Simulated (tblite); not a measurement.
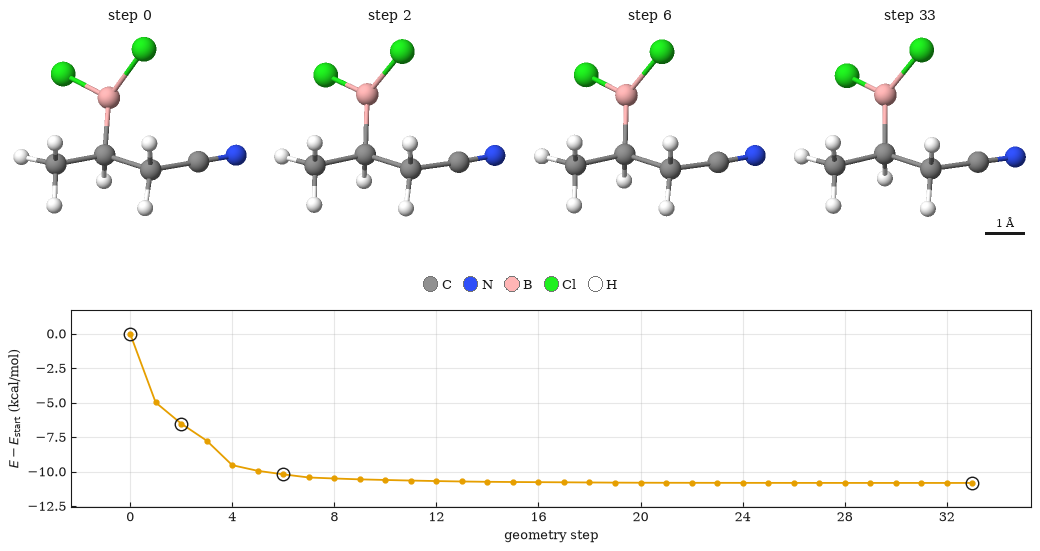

Frames of a relaxation of C4H6BCl2N, marked on the history of the run. The picture is a ball-and-stick view, seen at a tilt.

All numbers below come from tblite, GFN2-xTB geometry optimisation, gas phase. 

What happens along the run?

The largest moves after the best rigid fit, 0.14 Å, are those of B and Cl atoms. By element the largest moves are B 0.14 Å, Cl 0.14 Å, H 0.10 Å, N 0.05 Å, C 0.05 Å. Some distances before and after: B–Cl 1.859 → 1.713 Å, B–Cl 1.841 → 1.716 Å, C–H 1.119 → 1.088 Å, C–C 1.512 → 1.540 Å. Bond angles that change, for instance: C–C–H 115.2° → 108.4°, C–C–H 105.6° → 110.2°, H–C–H 112.2° → 108.5°. The energy falls by 10.8 kcal/mol in 33 geometry steps. From step 0 to 2: B and Cl atoms move most (0.10 Å), energy −6.52 kcal/mol. From step 2 to 6: the B atom moves most (0.04 Å), energy −3.68 kcal/mol. From step 6 to 33: an H atom moves most (0.07 Å), energy −0.62 kcal/mol.

The GFN2-xTB geometry optimisation behind this (14 atoms in its input) took 0.39 s on one thread of Arm Neoverse N1, with a peak memory of 0.18 GiB. The host was shared with other jobs.
